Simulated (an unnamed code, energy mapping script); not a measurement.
# NiH2O2 monolayer: J from the energies of magnetic orders

Wanted: the magnetic order of NiH2O2 monolayer, its couplings and an estimate of its ordering temperature, by PBE+U (18 eV).

Main program and level: unnamed code; PBE with U = 18 eV on Ni d, ortho-atomic projectors; plane waves, U on orthogonalised atomic orbitals unless named otherwise, collinear spin, no spin–orbit coupling.

In doubt: warnings of the run leave room for a lower electronic state (step 4), so energies may not be the lowest and differences between runs may mislead.

### 1. The starting structure

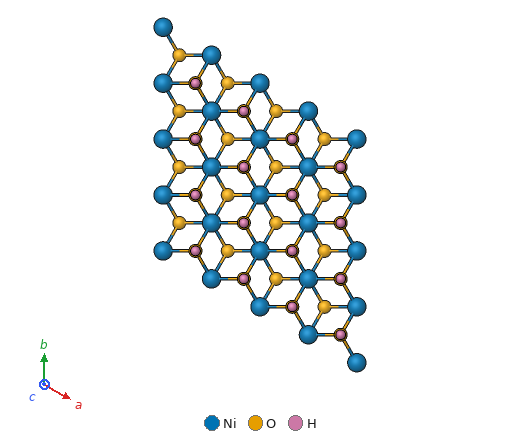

Start, viewed from above; nickel blue, oxygen orange, hydrogen pink. 4×4×1 cells are drawn. Some periodic images of atoms are drawn too.

The cell holds 5 atoms: 1 Ni, 2 O and 2 H. Cell: a = 3.127 Å, b = 3.127 Å, c = 19.179 Å, α = 90.0°, β = 90.0°, γ = 120.0°. It derives from NiH2O2. one layer cut from the bulk crystal, unrelaxed, 15 A of vacuum. Vacuum lies along c.

A Hubbard U penalises fractional filling of the shell. It raises the cost of virtual hops to the neighbours, so couplings that rest on such hops usually weaken.

### 2. Order 1: parallel, cell A of 10 atoms

Each cell gets its own parallel run on the same mesh, so that most of the mesh error cancels in the differences.

input.yaml

```yaml
crystal:
  lattice:
    - [3.126799866, 0.0, 0.0]
    - [-3.126799866, 5.415776232, 0.0]
    - [0.0, 0.0, 19.179484]
  atoms:
    - { symbol: Ni, position: [0.0, 0.0, 0.5], spin: 2.0 }
    - { symbol: Ni, position: [0.0, 0.5, 0.5], spin: 2.0 }
    - { symbol: O, position: [0.666666667, 0.166666666, 0.551705] }
    - { symbol: O, position: [0.666666667, 0.666666667, 0.551705] }
    - { symbol: O, position: [0.333333333, 0.333333334, 0.448295] }
    - { symbol: O, position: [0.333333333, 0.833333333, 0.448295] }
    - { symbol: H, position: [0.333333333, 0.333333334, 0.391043] }
    - { symbol: H, position: [0.333333333, 0.833333333, 0.391043] }
    - { symbol: H, position: [0.666666667, 0.166666666, 0.608957] }
    - { symbol: H, position: [0.666666667, 0.666666667, 0.608957] }
magnetization:
  spin_polarized: true
kpoints:
  mp_grid: { grid: [10, 5, 1] }
hamiltonian:
  xc: pbe
  hubbard:
    sites: [{ species: Ni, l: d, u_eff: 18.0 }]
    projectors: ortho-atomic
scf:
  occupations: { method: fermi_dirac, width: 0.05 }
  max_iter: 50
output:
  eigenvalues: true
```

Started as:

```bash
$ dft run input.yaml --threads 4 --pin off --max-ram 8192MiB --backend cpu --events-out ev --progress --plain --runs-dir out
```

Numbers of over 12 decimals in the logs are rounded to 6 here.

The program printed:

```text
Engine: dft, aarch64-unknown-linux-gnu
Pseudopotentials: kind: paw
Pseudopotential: Ni, paw, valence charge 18, recommended cutoff 420 eV (normal), Ni.paw
Pseudopotential: O, paw, valence charge 6, recommended cutoff 420 eV (normal), O.paw
Pseudopotential: H, paw, valence charge 1, recommended cutoff 420 eV (normal), H.paw
Functional definition: PBE
  parameter kappa = 0.804
  parameter beta = 0.066725
  exchange = pbe_x(kappa = kappa, mu = beta*pi^2/3)
  correlation = pbe_c(beta = beta)
Crystal: 10 atoms, lattice volume = 324.786 Å³
Basis set: ecut = 420 eV, 6361 PW (Γ)
Bands: 44, of which v1, the nominal top of the filled ones, is band 32 counted from 1 (31 counted from 0)
Symmetry: 8 space group operations
Space group: P-3m1 (ITA 164), of the structure as read, at distance tolerance 6.9e-5 Å
Magnetic group: BNS 164.85 (UNI 1315), of the structure as read, at distance tolerance 6.9e-5 Å
k-points: 18 of 50
Non-local potential: Ni, projectors of the file, l = 0: 3, l = 1: 2, l = 2: 3, l = 3: 1
Non-local potential: O, projectors of the file, l = 0: 2, l = 1: 2, l = 2: 1
Non-local potential: H, projectors of the file, l = 0: 2, l = 1: 1
PAW form: soft (Blöchl's): semilocal exchange-correlation on the pseudo side does not see the compensation charge
PAW one-centre angular grid: Ni, 590 points (default); XC on 64 Gauss nodes
PAW one-centre angular grid: O, 110 points (default); XC on 64 Gauss nodes
PAW one-centre angular grid: H, 110 points (default); XC on 64 Gauss nodes
Initial density: superposition of atomic densities (neutral atoms: chi_scale 0, normalization atom)
Starting moments: Σ|m| = 4 μB on 2 of 10 sites
Initial wavefunctions: pseudopotential atomic-orbital guess
Functional: x = pbe(κ = 0.804, μ = 0.219515), c = pbe(β = 0.066725)
SCF iter   1: F=—  HF=-13994.024691 eV  |F-HF|=—  |Δ(HF+E_count)|=         —  Δρ=4.19e-2 (↑4.04e-2 ↓4.19e-2)  dr2=1.92e1  dr2_m=1.15e0  M=4.000 μB ∫|m|=4.035 μB  β_m=0.30  ethr=3.10e-3  ⟨swp⟩=7.7  Hψ=7231  notcnv=0  defer=4
preconditioner: auto → Resta (q_TF=auto, 2.081 Å⁻¹)  ε∞=1.9  [insulator: Δε(μ)=0.976 eV  Ē_g=15.263 eV  σ=0.050 eV  W_gap=1.00  n_scr=40 (ndim 8)  ℏωp=14.3 eV  f_vac=0.674  D(μ)=0.00/eV (n_scr^D=0)  ε∞_Penn≈1.9  vacuum switching on, ρ_ref=1.7e-2 e/Å³]
spin=Collinear: Resta preconditioning applied to the charge; magnetization (m = ρ↑ − ρ↓) channel mixes plain (no charge-response kernel on spin).
SCF iter   2: F=—  HF=-13995.530661 eV  |F-HF|=—  |Δ(HF+E_count)|=    1.51e0  Δρ=2.62e-2 (↑1.74e-2 ↓2.62e-2)  dr2=3.36e0  dr2_m=4.68e-1  M=4.000 μB ∫|m|=4.056 μB  β_m=0.30  ethr=3.10e-3  ⟨swp⟩=3.1  Hψ=3223  notcnv=0  defer=174
SCF iter   3: F=—  HF=-13999.076268 eV  |F-HF|=—  |Δ(HF+E_count)|=    3.55e0  Δρ=1.97e-2 (↑1.04e-2 ↓1.97e-2)  dr2=6.10e-1  dr2_m=2.87e-1  M=4.000 μB ∫|m|=4.051 μB  β_m=1.00  ethr=3.10e-3  ⟨swp⟩=2.8  Hψ=2531  notcnv=0  defer=208
SCF iter   4: F=—  HF=-14001.558826 eV  |F-HF|=—  |Δ(HF+E_count)|=    2.48e0  Δρ=9.47e-3 (↑6.20e-3 ↓9.47e-3)  dr2=3.15e-1  dr2_m=3.42e-2  M=4.000 μB ∫|m|=4.078 μB  β_m=1.00  ethr=9.53e-4  ⟨swp⟩=3.6  Hψ=3134  notcnv=0  defer=200
SCF iter   5: F=—  HF=-14003.167229 eV  |F-HF|=—  |Δ(HF+E_count)|=    1.61e0  Δρ=2.11e-3 (↑2.11e-3 ↓1.93e-3)  dr2=1.10e-2  dr2_m=6.75e-3  M=4.000 μB ∫|m|=4.069 μB  β_m=1.00  ethr=4.93e-4  ⟨swp⟩=3.1  Hψ=2776  notcnv=0  defer=203
SCF iter   6: F=—  HF=-14004.161784 eV  |F-HF|=—  |Δ(HF+E_count)|=   9.95e-1  Δρ=2.80e-3 (↑7.06e-4 ↓2.80e-3)  dr2=3.54e-2  dr2_m=5.08e-3  M=4.000 μB ∫|m|=4.065 μB  β_m=0.30  ethr=1.72e-5  ⟨swp⟩=2.5  Hψ=3055  notcnv=0  defer=230
Mixer restart at iter 6: flushing history
spin-set hold released at iteration 6 (site moments contracting): the magnetisation degrees of freedom join the quasi-Newton model from the next iteration; the mixer history was flushed
SCF iter   7: F=—  HF=-14004.756566 eV  |F-HF|=—  |Δ(HF+E_count)|=   5.95e-1  Δρ=2.79e-3 (↑8.98e-4 ↓2.79e-3)  dr2=2.62e-2  dr2_m=7.84e-3  M=4.000 μB ∫|m|=4.064 μB  β_m=0.65  ethr=1.72e-5  ⟨swp⟩=2.8  Hψ=2683  notcnv=0  defer=230
SCF iter   8: F=—  HF=-14005.502541 eV  |F-HF|=—  |Δ(HF+E_count)|=   7.46e-1  Δρ=8.81e-4 (↑8.81e-4 ↓4.51e-4)  dr2=1.99e-3  dr2_m=8.44e-4  M=4.000 μB ∫|m|=4.058 μB  β_m=0.69  ethr=1.72e-5  ⟨swp⟩=3.3  Hψ=3404  notcnv=0  defer=210
SCF iter   9: F=—  HF=-14005.506083 eV  |F-HF|=—  |Δ(HF+E_count)|=   3.54e-3  Δρ=5.03e-4 (↑2.08e-4 ↓5.03e-4)  dr2=6.22e-4  dr2_m=2.61e-4  M=4.000 μB ∫|m|=4.057 μB  β_m=0.69  ethr=3.11e-6  ⟨swp⟩=2.2  Hψ=2890  notcnv=0  defer=210
SCF iter  10: F=—  HF=-14005.506263 eV  |F-HF|=—  |Δ(HF+E_count)|=   1.80e-4  Δρ=2.25e-4 (↑2.25e-4 ↓1.86e-4)  dr2=8.64e-5  dr2_m=7.90e-5  M=4.000 μB ∫|m|=4.057 μB  β_m=0.77  ethr=9.72e-7  ⟨swp⟩=2.5  Hψ=2723  notcnv=0  defer=210
SCF iter  11: F=—  HF=-14005.506524 eV  |F-HF|=—  |Δ(HF+E_count)|=   2.61e-4  Δρ=1.54e-4 (↑4.11e-5 ↓1.54e-4)  dr2=5.55e-5  dr2_m=1.51e-5  M=4.000 μB ∫|m|=4.056 μB  β_m=0.89  ethr=1.35e-7  ⟨swp⟩=2.5  Hψ=2863  notcnv=0  defer=210
SCF iter  12: F=—  HF=-14005.506798 eV  |F-HF|=—  |Δ(HF+E_count)|=   2.73e-4  Δρ=1.59e-4 (↑7.50e-5 ↓1.59e-4)  dr2=1.06e-4  dr2_m=1.18e-5  M=4.000 μB ∫|m|=4.056 μB  β_m=0.94  ethr=8.68e-8  ⟨swp⟩=3.0  Hψ=2734  notcnv=0  defer=210
SCF iter  13: F=—  HF=-14005.507062 eV  |F-HF|=—  |Δ(HF+E_count)|=   2.64e-4  Δρ=1.39e-4 (↑1.39e-4 ↓1.12e-4)  dr2=1.03e-4  dr2_m=7.35e-6  M=4.000 μB ∫|m|=4.056 μB  β_m=0.86  ethr=8.68e-8  ⟨swp⟩=3.0  Hψ=2884  notcnv=0  defer=210
SCF iter  14: F=—  HF=-14005.507243 eV  |F-HF|=—  |Δ(HF+E_count)|=   1.81e-4  Δρ=2.81e-5 (↑2.18e-5 ↓2.81e-5)  dr2=1.03e-6  dr2_m=1.51e-6  M=4.000 μB ∫|m|=4.056 μB  β_m=0.93  ethr=8.68e-8  ⟨swp⟩=2.5  Hψ=2844  notcnv=0  defer=210
SCF iter  15: F=—  HF=-14005.507251 eV  |F-HF|=—  |Δ(HF+E_count)|=   8.34e-6  Δρ=8.08e-6 (↑7.42e-6 ↓8.08e-6)  dr2=9.20e-8  dr2_m=1.35e-7  M=4.000 μB ∫|m|=4.056 μB  β_m=0.95  ethr=1.56e-10  ⟨swp⟩=15.9  Hψ=10364  notcnv=0
SCF iter  16: F=-14005.507251 eV  HF=-14005.507251 eV  |F-HF|=3.45e-9  |Δ(HF+E_count)|=   1.32e-7  Δρ=1.50e-6 (↑1.04e-6 ↓1.50e-6)  dr2=1.54e-9  dr2_m=3.91e-9  M=4.000 μB ∫|m|=4.056 μB  ethr=1.44e-10  ⟨swp⟩=4.5  Hψ=4456  notcnv=0
SCF 1 converged in 16 iterations: F = -14005.507251 eV  dr2 = 1.54e-9
  greatest PAW one-centre occupation: 1.002 electrons in one spin orbital (limit 2), on the Ni atom at site 1 (counted from 0), in its partial waves of l = 1
SCF converged after 16 iterations
Magnetization: 4.0000 μB (34.0000 up, 30.0000 down)
Absolute magnetization: 4.0520 μB (∫|ρ↑−ρ↓|, with the PAW one-centre terms)
Spin contamination: 0.0033 ħ² per cell (⟨S²⟩ above its minimum at these occupations)
Per-site moments (μB) at R_I (Å): [(1.847886, 0.849628), (1.847886, 0.849628), (0.011564, 0.452951), (0.011564, 0.452951), (0.011564, 0.452951), (0.011564, 0.452951), (0.00116395, 0.452951), (0.00116395, 0.452951), (0.00116395, 0.452951), (0.00116395, 0.452951)]
Free energy (F): -14005.507251 eV
Harris-Foulkes:  -14005.507251 eV  (|F-HF|=3.45e-9)
Internal energy: -14005.507251 eV  (E = F + TS)
E sigma→0 (E₀):  -14005.507251 eV
Fermi energy:    -0.348177 eV
--- Per-component energies (eV) ---
  E_band       = -1646.566478
  E_kinetic    = 1290.294597
  E_local      = -59628.181810  (includes V_loc(G=0)·N_el)
  E_nonlocal   = 1476.062651
  E_hartree    = 28584.586231
  E_xc         = -490.988572
  E_vxc        = -628.647221  (∫ρ·V_xc dr)
  E_hubbard    = 1.913355  (on-site DFT+U / exact-exchange correction)
  E_vhub       = -141.802321  (the Hubbard potential's part of the band-sum identity)
  E_paw        = -3889.587197  (= ΣΔE_a)
  E_vpaw       = -1183.471768  (= ΣTr[D̂ρ^β])
  E_aug_tail   = 0.006497  (compensation charges beyond the density's cutoff)
  E_ewald      = 18650.386996
  E_smearing   = -0.000000  (= −TS)
  E_closure    = -0.000000  (closes the sum)
  Σ components = -14005.507251   (vs F -14005.507251, Δ=0.00e0)
--- Band table (eV; the first three rows and the last of 36) ---
  k-point 0 ↑: bands = [... 28 lower, -3.4212, -2.1742, -2.1742, -1.5371, -1.5371, -1.4719, 0.6492, 1.3308, ... 8 higher]
  k-point 1 ↑: bands = [... 28 lower, -3.2995, -2.5896, -2.2904, -1.8057, -1.5333, -1.4789, 0.9436, 1.5050, ... 8 higher]
  k-point 2 ↑: bands = [... 28 lower, -3.2447, -2.9839, -2.5986, -2.4870, -1.5188, -1.4972, 1.6281, 2.0055, ... 8 higher]
  k-point 17 ↓: bands = [... 28 lower, -2.8316, -2.8316, 4.1360, 4.1360, 4.2485, 4.2485, 6.2482, 6.2482, ... 8 higher]
Occupation matrices written to <dir>
```

Elapsed: 11 s, on 4 threads of Arm Neoverse V2, shared host; peak memory 1 GiB; 41 s of CPU time.

The run ends ferromagnetic.

### 3. Compensated +− start in cell A (10 atoms)

This order reverses 4 of the 6 neighbours at 3.13 Å and 4 of the 6 neighbours at 5.42 Å, counted for an average magnetic atom.

input.yaml, as its differences from that of step 2:

```diff
@@ -7,3 +7,3 @@
     - { symbol: Ni, position: [0.0, 0.0, 0.5], spin: 2.0 }
-    - { symbol: Ni, position: [0.0, 0.5, 0.5], spin: 2.0 }
+    - { symbol: Ni, position: [0.0, 0.5, 0.5], spin: -2.0 }
     - { symbol: O, position: [0.666666667, 0.166666666, 0.551705] }
```

The program printed:

```text
[...]
Crystal: 10 atoms, lattice volume = 324.786 Å³
Basis set: ecut = 420 eV, 6361 PW (Γ)
Bands: 44, of which v1, the nominal top of the filled ones, is band 32 counted from 1 (31 counted from 0)
Symmetry: 4 space group operations
[...]
k-points: 18 of 50
[...]
Starting moments: Σ|m| = 4 μB on 2 of 10 sites
Starting magnetic order: antiferromagnet; a translation exchanges its spin sublattices: spin-degenerate at every k-point
[...]
the translation (0, 0.5, 0) carries every atom to within crystal.symmetry.tolerance of an atom of its element with the starting moment reversed, but both spin channels are solved: the dense FFT box has an odd point count along it
SCF iter   1: F=—  HF=-13994.054126 eV  |F-HF|=—  |Δ(HF+E_count)|=         —  Δρ=4.08e-2 (↑4.08e-2 ↓4.08e-2)  dr2=1.93e1  dr2_m=1.01e0  M=-0.000 μB ∫|m|=3.485 μB  β_m=0.30  ethr=3.10e-3  ⟨swp⟩=6.6  Hψ=6864  notcnv=0  defer=46
[...]
SCF iter  22: F=-14005.508132 eV  HF=-14005.508132 eV  |F-HF|=9.20e-10  |Δ(HF+E_count)|=   5.40e-6  Δρ=1.80e-6 (↑1.80e-6 ↓1.72e-6)  dr2=1.38e-8  dr2_m=3.81e-9  M=0.000 μB ∫|m|=4.028 μB  ethr=1.31e-11  ⟨swp⟩=7.5  Hψ=7153  notcnv=0
SCF 1 converged in 22 iterations: F = -14005.508132 eV  dr2 = 1.38e-8
[...]
Symmetry: 2 space group operations
k-points: 26 of 50
[...]
Starting moments: Σ|m| = 4 μB on 2 of 10 sites; this step starts from the density that it was given
[...]
SCF 2 converged in 3 iterations: F = -14005.508132 eV  dr2 = 5.64e-8
[...]
an SCF along what the orbitals of the run's state read of its open shells (or to have them read: on a GPU, or by another smearing), with 2 of the crystal's symmetry operations given up (26 k-points in place of 18), reached no lower state that the run goes on to. This is no proof of a minimum
SCF converged after 22 iterations
Magnetization: 0.0000 μB (32.0000 up, 32.0000 down)
Absolute magnetization: 4.0246 μB (∫|ρ↑−ρ↓|, with the PAW one-centre terms)
[...]
Per-site moments (μB) at R_I (Å): [(1.847825, 0.849628), (-1.847825, 0.849628), (0.00378063, 0.452951), (-0.00378061, 0.452951), (-0.00378061, 0.452951), (0.00378063, 0.452951), (-0.000289933, 0.452951), (0.000289937, 0.452951), (0.000289937, 0.452951), (-0.000289933, 0.452951)]
Free energy (F): -14005.508132 eV
[...]
Internal energy: -14005.508132 eV  (E = F + TS)
E sigma→0 (E₀):  -14005.508132 eV
Fermi energy:    -0.366167 eV
[...]
--- Band table (eV; the first three rows and the last of 36) ---
  k-point 0 ↑: bands = [... 28 lower, -2.1428, -2.1420, -1.9799, -1.4835, 0.6774, 1.3449, 2.4065, 3.2914, ... 8 higher]
  k-point 1 ↑: bands = [... 28 lower, -2.5523, -2.1965, -2.1669, -1.4897, 0.9670, 1.5101, 2.6217, 3.4812, ... 8 higher]
  k-point 2 ↑: bands = [... 28 lower, -2.6833, -2.6788, -2.2816, -1.4979, 1.6433, 1.9947, 2.5504, 2.7930, ... 8 higher]
  k-point 17 ↓: bands = [... 28 lower, -3.3812, -3.0791, -2.4706, -2.4019, 4.1161, 4.1637, 4.2591, 4.2809, ... 8 higher]
Occupation matrices written to <dir>
```

The job ended after 29 s (4 threads; peak memory 1.8 GiB).

The run ends antiferromagnetic, 0.44 meV a magnetic atom below the parallel order of its cell.

### 4. Run 3 (parallel; cell B, 15 atoms)

A new cell needs its own zero of energy.

input.yaml

```yaml
crystal:
  lattice:
    - [0.0, 5.415776232, 0.0]
    - [-4.690199799, 8.123664348, 0.0]
    - [0.0, 0.0, 19.179484]
  atoms:
    - { symbol: Ni, position: [0.0, 0.0, 0.5], spin: 2.0 }
    - { symbol: Ni, position: [0.0, 0.333333333, 0.5], spin: 2.0 }
    - { symbol: Ni, position: [0.0, 0.666666667, 0.5], spin: 2.0 }
    - { symbol: O, position: [0.666666667, 0.666666666, 0.551705] }
    - { symbol: O, position: [0.666666667, 0.0, 0.551705] }
    - { symbol: O, position: [0.666666667, 0.333333333, 0.551705] }
    - { symbol: O, position: [0.333333333, 0.0, 0.448295] }
    - { symbol: O, position: [0.333333333, 0.333333334, 0.448295] }
    - { symbol: O, position: [0.333333333, 0.666666667, 0.448295] }
    - { symbol: H, position: [0.333333333, 0.0, 0.391043] }
    - { symbol: H, position: [0.333333333, 0.333333334, 0.391043] }
    - { symbol: H, position: [0.333333333, 0.666666667, 0.391043] }
    - { symbol: H, position: [0.666666667, 0.666666666, 0.608957] }
    - { symbol: H, position: [0.666666667, 0.0, 0.608957] }
    - { symbol: H, position: [0.666666667, 0.333333333, 0.608957] }
magnetization:
  spin_polarized: true
kpoints:
  mp_grid: { grid: [9, 9, 1] }
hamiltonian:
  xc: pbe
  hubbard:
    sites: [{ species: Ni, l: d, u_eff: 18.0 }]
    projectors: ortho-atomic
scf:
  occupations: { method: fermi_dirac, width: 0.05 }
  max_iter: 50
output:
  eigenvalues: true
```

The program printed:

```text
[...]
Crystal: 15 atoms, lattice volume = 487.179 Å³
Basis set: ecut = 420 eV, 9467 PW (Γ)
Bands: 66, of which v1, the nominal top of the filled ones, is band 48 counted from 1 (47 counted from 0)
Symmetry: 36 space group operations
[...]
k-points: 12 of 81
[...]
Starting moments: Σ|m| = 6 μB on 3 of 15 sites
[...]
k-point 1 ↑: bands = [... 44 lower, -2.8273, -2.7923, -2.6150, -2.3577, -2.2285, -1.6357, -1.5457, 0.7774, ... 14 higher]
  k-point 2 ↑: bands = [... 44 lower, -2.7809, -2.6403, -2.6034, -2.4460, -2.1677, -1.8251, -1.6190, 1.1107, ... 14 higher]
  k-point 11 ↓: bands = [... 44 lower, -2.3361, 2.9073, 2.9073, 2.9073, 3.1015, 3.1015, 3.1015, 4.6938, ... 14 higher]
Occupation matrices written to <dir>
[key lines of the parts left out:]
SCF converged after 16 iterations
Magnetization: 6.0000 μB (51.0000 up, 45.0000 down)
Free energy (F): -21008.261152 eV
Fermi energy:    -0.341495 eV
```

Run time: 18 s. Hardware: 4 threads; peak memory 1.6 GiB; 69 s of CPU time.

The run ends ferromagnetic. For each magnetic atom its energy differs from the parallel run of the first cell by -0.09 meV, an error that one common reference would have brought in.

### 5. Order 4: uncompensated ++−, cell B of 15 atoms

This order reverses 4 of the 6 neighbours at 3.13 Å and 0 of the 6 neighbours at 5.42 Å, counted for an average magnetic atom.

input.yaml, as its differences from that of step 4:

```diff
@@ -8,3 +8,3 @@
     - { symbol: Ni, position: [0.0, 0.333333333, 0.5], spin: 2.0 }
-    - { symbol: Ni, position: [0.0, 0.666666667, 0.5], spin: 2.0 }
+    - { symbol: Ni, position: [0.0, 0.666666667, 0.5], spin: -2.0 }
     - { symbol: O, position: [0.666666667, 0.666666666, 0.551705] }
```

The program printed:

```text
[...]
Crystal: 15 atoms, lattice volume = 487.179 Å³
Basis set: ecut = 420 eV, 9467 PW (Γ)
Bands: 66, of which v1, the nominal top of the filled ones, is band 48 counted from 1 (47 counted from 0)
Symmetry: 12 space group operations
[...]
k-points: 12 of 81
[...]
Starting moments: Σ|m| = 6 μB on 3 of 15 sites
[...]
k-point 1 ↑: bands = [... 44 lower, -2.7020, -2.3368, -2.2132, -1.8285, -1.7753, 0.7943, 1.4091, 2.4957, ... 14 higher]
  k-point 2 ↑: bands = [... 44 lower, -2.7446, -2.4709, -2.3035, -1.9066, -1.8385, 1.1232, 1.6147, 2.7591, ... 14 higher]
  k-point 11 ↓: bands = [... 44 lower, -2.3457, -1.8664, -1.8664, 2.8947, 2.8947, 2.8974, 3.0919, 3.1326, ... 14 higher]
Occupation matrices written to <dir>
[key lines of the parts left out:]
SCF converged after 17 iterations
Magnetization: 2.0000 μB (49.0000 up, 47.0000 down)
Free energy (F): -21008.263444 eV
Fermi energy:    -0.384514 eV
```

Elapsed: 22 s, on 4 threads; peak memory 1.6 GiB; 86 s of CPU time.

The run ends ferrimagnetic, 0.76 meV a magnetic atom below the parallel order of its cell.

[end of part 1 of 2]

[Logs and program files are shortened in this print: banners, set-up blocks, solver, clock and traceback lines can be left out without a mark of their own.]

[Logs are printed without paths, hosts, clocks, repeated set-up lines and the standing remarks that a program may print on its own settings, such as how far it seeks lower states.]

[Hosts, paths, dates, database ids (printed as entryN), source tags and the programs' standing remarks are cut or masked in the printed files.]

[Where a cell is said to come from a database of computed structures, the database is the Materials Project.]
